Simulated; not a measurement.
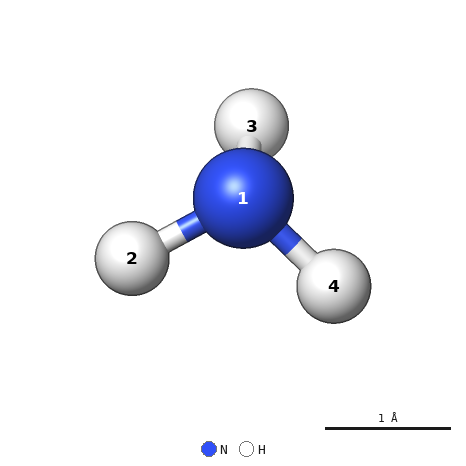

Orthographic view with a scale bar. The geometry was computed by an optimisation with PBE0-D4/def2-TZVP. No frequency run is at hand to confirm it as a minimum.

Reconstruct the coordinates (Å) as seen: x to the right, y up, z towards the viewer, origin at the mean of the atomic positions.

```xyz
4
NH3
N    0.03   0.15   0.24
H   -0.86  -0.33   0.19
H    0.09   0.73  -0.59
H    0.75  -0.55   0.16
```

Run time: the PBE0-D4/def2-TZVP relaxation behind this (4 atoms in its input) took 1 s of wall time on 2 threads (processor not recorded). The program was a development build.
